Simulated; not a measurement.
**B2GaH3O (SMILES O=B[BH2-][GaH+]): density, localisation and related maps**

The calculation's input:

```
crystal:
  periodic: [false, false, false]
  atoms:
    - {symbol: B, position_ang: [-1.468354, -1.299151, 1.415537]}
    - {symbol: B, position_ang: [-0.470150, -0.224267, 0.616233]}
    - {symbol: Ga, position_ang: [-1.336894, 1.565388, 1.027767]}
    - {symbol: O, position_ang: [-2.227854, -2.029572, 2.014680]}
    - {symbol: H, position_ang: [0.646193, -0.102941, 1.091273]}
    - {symbol: H, position_ang: [-0.519619, -0.278560, -0.600811]}
    - {symbol: H, position_ang: [-2.015908, 2.971166, 1.349761]}
basis:
  gaussian:
    orbitals: def2-TZVPD
hamiltonian:
  xc: {name: PBE0}
output:
  forces: true
  orbitals: {seedname: orbitals}
```

Run with:

```sh
dft run input.yaml --threads 2 --pin off --max-ram 4350MiB --events-out events.jsonl --progress --plain --runs-dir runs
```

Geometry: B3LYP-D3(BJ)/def2-SVP.

Theory: isolated molecule in a Gaussian basis; Kohn-Sham density functional theory, functional PBE0.

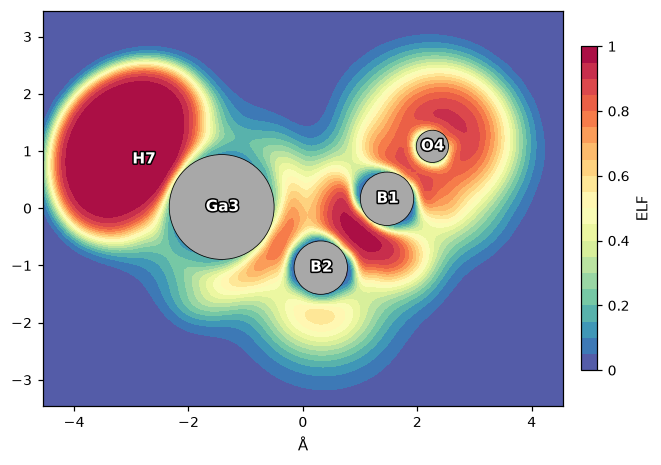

Figure 1. Electron localisation function on the plane of atoms B1, B2 and Ga3. Grey discs cover the atomic cores.

Question: What do the fields say about this system?

Answer: The plane passes through B, Ga, O and H nuclei. B–O (1.21 Å): the ELF peaks at about 0.85 between the atoms: a polar covalent bond. B–B (1.67 Å): the ELF peaks at about 1 between the atoms: a covalent bond. Ga–B (2.03 Å): the ELF peaks at about 0.80 in the valence shell of B, 0.9 Å from its nucleus, and is about 0.65 at the midpoint. Ga–H (1.59 Å): the ELF climbs to about 1 towards the hydrogen. The ELF also peaks beside O4, away from the bonds: lone-pair regions.

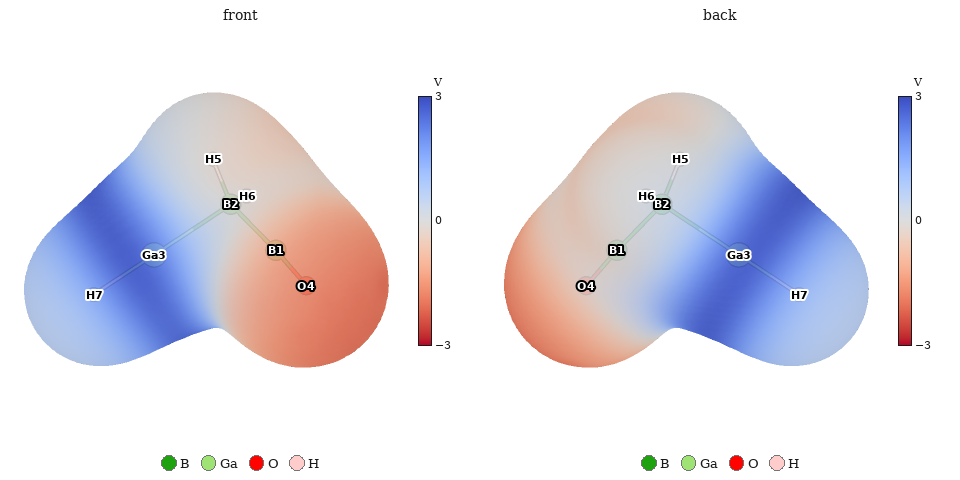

Figure 2. The molecular electrostatic potential painted on the density surface at 0.001 e/bohr³, seen from the front and from behind; the colour scale runs from red (negative) to blue (positive).

Question: Which sites attract a positive test charge, and which a negative one?

Answer: A positive charge is drawn to the negative regions and a negative charge to the positive ones. The most negative region (about −2.0 V, or −46 kcal/mol for a unit charge) lies over O4, the most positive (about +2.7 V, or +62 kcal/mol for a unit charge) over Ga3. O4 is a likely acceptor of a hydrogen bond.

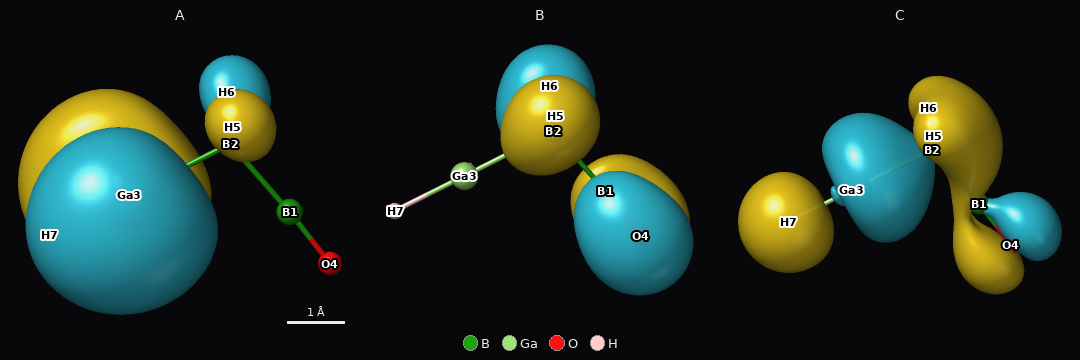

Figure 3. Three frontier orbitals at ±0.08 Å⁻³ᐟ² (yellow and cyan are the two phases), in no order.

Question: Which picture is the HOMO−1, the HOMO and the LUMO?

Answer: B is the HOMO−1 (−8.94 eV). By Hirshfeld shares it lies mainly on O4 (about 55 %), B1 (about 15 %), B2 (about 10 %), H5 (about 5 %) and H6 (about 5 %). C is the HOMO (−8.00 eV). It lies mainly on Ga3 (about 30 %), B2 (about 25 %), O4 (about 15 %), H7 (about 15 %) and B1 (about 5 %). A is the LUMO (−2.48 eV). Its weight (Hirshfeld) is mainly on Ga3 (about 80 %), B2 (about 5 %) and H7 (about 5 %).

Question: What is the HOMO–LUMO gap?

Answer: 5.52 eV between the orbital energies.

Cost: the run behind this (7 atoms in its input) took 4.2 s (wall time) on 2 threads of Intel Xeon Platinum 8375C (Ice Lake). The host was shared, so the time is rough. The program was a development build.
